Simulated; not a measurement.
# HF/cc-pVDZ run of CH5AlGeO (SMILES O=[CH][GeH2][AlH2])

What is the vertical ionisation energy of CH5AlGeO at HF/cc-pVDZ? 

Program for the calculation: unnamed code.

72 further runs of the same task are left out: 72 set aside as unsound or not needed. Runs told in other sessions of the task aren't counted.

### 1 The molecule

CH5AlGeO: 9 atoms, total charge 0, spin state singlet. As SMILES, `O=[CH][GeH2][AlH2]`. The coordinates come from a PBE0-D4/def2-TZVP relaxation. This is one conformer, not always the lowest.

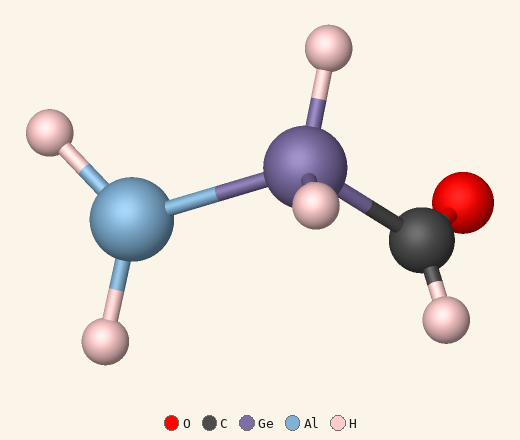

Viewed from a chosen angle; oxygen red, carbon dark grey, germanium purple, aluminium light blue, hydrogen pink.

### 2 A single-point energy at HF/cc-pVDZ

Input file molecule.yaml:

```yaml
basis:
  gaussian: {orbitals: cc-pVDZ}
crystal:
  periodic: [false, false, false]
  atoms:
    - {symbol: O, position_ang: [-0.559900, 0.933700, -2.383700]}
    - {symbol: C, position_ang: [0.288100, 0.366900, -1.753500]}
    - {symbol: Ge, position_ang: [0.548000, 0.626500, 0.225200]}
    - {symbol: Al, position_ang: [-0.849600, -1.010200, 1.461300]}
    - {symbol: H, position_ang: [0.962400, -0.366200, -2.257100]}
    - {symbol: H, position_ang: [0.229300, 2.100100, 0.528800]}
    - {symbol: H, position_ang: [2.052000, 0.385500, 0.486200]}
    - {symbol: H, position_ang: [-0.703300, -2.549400, 1.107400]}
    - {symbol: H, position_ang: [-1.878600, -0.533100, 2.568200]}
magnetization: {spin_polarized: false, initial_magnetization: 0}
hamiltonian: {xc: hf}
accuracy: high
output: {orbitals: {seedname: orbitals}}
```

Started as:

```console
$ dft run molecule.yaml --threads 1 --pin off --max-ram 2610MiB --events-out events.jsonl --progress --plain --runs-dir runs
```

The log of the run:

```text
Warning: RAYON_NUM_THREADS=1 ignored (pool sized by the plan → 1); use --threads N
Functional definition: HF
  name "HF"
  exchange = exact_x
  correlation = 0
2242 factors; integrals over basis functions are off by at most 4.4e-9 eV
mean field evaluation 1: about -66198.3286 eV, gradient 3.3e1 eV
mean field evaluation 2: about -66198.4081 eV, gradient 3.3e1 eV
mean field evaluation 4: about -66201.3602 eV, gradient 3.4e0 eV
mean field evaluation 8: about -66201.4427 eV, gradient 4.3e-1 eV
mean field evaluation 16: about -66201.4445 eV, gradient 1.7e-8 eV
mean field evaluation 32: about -66201.4363 eV, gradient 1.0e0 eV
mean field -66201.44453312 eV, -2432.8582136412 hartree, gradient 6.4e-8 eV, S^2 0.000000; 0 other end points of the search recorded, 0 dependent functions left out
reference -66201.44453312 eV, -2432.8582136412 hartree; 32, 32 occupied and 66, 66 virtual orbitals, 2242 factors
Total energy: -66201.44453312 eV, -2432.8582136412 hartree
```

Run time: 6.6 s. Hardware: 1 thread of Arm Neoverse V2, shared host; peak memory 0.33 GiB.

### 3 The doublet cation

Input file input.yaml:

```yaml
crystal:
  periodic: [false, false, false]
  atoms:
    - {symbol: O, position_ang: [-0.559900, 0.933700, -2.383700]}
    - {symbol: C, position_ang: [0.288100, 0.366900, -1.753500]}
    - {symbol: Ge, position_ang: [0.548000, 0.626500, 0.225200]}
    - {symbol: Al, position_ang: [-0.849600, -1.010200, 1.461300]}
    - {symbol: H, position_ang: [0.962400, -0.366200, -2.257100]}
    - {symbol: H, position_ang: [0.229300, 2.100100, 0.528800]}
    - {symbol: H, position_ang: [2.052000, 0.385500, 0.486200]}
    - {symbol: H, position_ang: [-0.703300, -2.549400, 1.107400]}
    - {symbol: H, position_ang: [-1.878600, -0.533100, 2.568200]}
basis:
  gaussian:
    orbitals: cc-pVDZ
magnetization:
  spin_polarized: true
  initial_magnetization: 1
accuracy: high
total_charge: 1
hamiltonian:
  xc: hf
output: {orbitals: {seedname: orbitals}}
```

Started as:

```console
$ dft run input.yaml --threads 1 --pin off --max-ram 2610MiB --events-out events.jsonl --progress --plain --runs-dir runs
```

The log of the run:

```text
Warning: RAYON_NUM_THREADS=1 ignored (pool sized by the plan → 1); use --threads N
[... 4 set-up lines as earlier in the session ...]
2242 factors; integrals over basis functions are off by at most 4.4e-9 eV
mean field evaluation 1: about -66185.2733 eV, gradient 3.6e1 eV
mean field evaluation 2: about -66185.3728 eV, gradient 3.6e1 eV
mean field evaluation 4: about -66192.3333 eV, gradient 4.5e0 eV
mean field evaluation 8: about -66193.1200 eV, gradient 1.8e0 eV
mean field evaluation 16: about -66193.5085 eV, gradient 1.5e-1 eV
mean field evaluation 32: about -66192.2925 eV, gradient 9.0e-1 eV
mean field evaluation 64: about -66193.4987 eV, gradient 5.7e-1 eV
mean field -66193.50928735 eV, -2432.5665987380 hartree, gradient 2.3e-8 eV, S^2 0.787065; 1 other end points of the search recorded, 0 dependent functions left out
reference -66193.50928735 eV, -2432.5665987380 hartree; 32, 31 occupied and 66, 67 virtual orbitals, 2242 factors
Total energy: -66193.50928735 eV, -2432.5665987380 hartree
```

Run time: 13 s. Hardware: 1 thread of Arm Neoverse V2, shared host; peak memory 0.56 GiB.

### 4 What came out

Level: HF/cc-pVDZ.

| quantity | value |
| --- | --- |
| singlet CH5AlGeO: total energy | -2432.85821 Eh |
| singlet CH5AlGeO: HOMO energy | -9.76 eV |
| singlet CH5AlGeO: LUMO energy | 0.40 eV |
| singlet CH5AlGeO: HOMO–LUMO gap | 10.17 eV |
| doublet cation: total energy | -2432.56660 Eh |
| doublet cation: HOMO energy (highest over α and β) | -15.21 eV |
| doublet cation: LUMO energy (lowest over α and β) | -5.67 eV |
| doublet cation: ⟨S²⟩ | 0.787 |
| vertical ionisation energy (to the doublet cation) | 7.935 eV |

What this shows: Removing an electron at fixed nuclei costs 7.94 eV (766 kJ/mol). −ε(HOMO) before ionisation, 9.76 eV, is 1.83 eV above this ionisation energy.
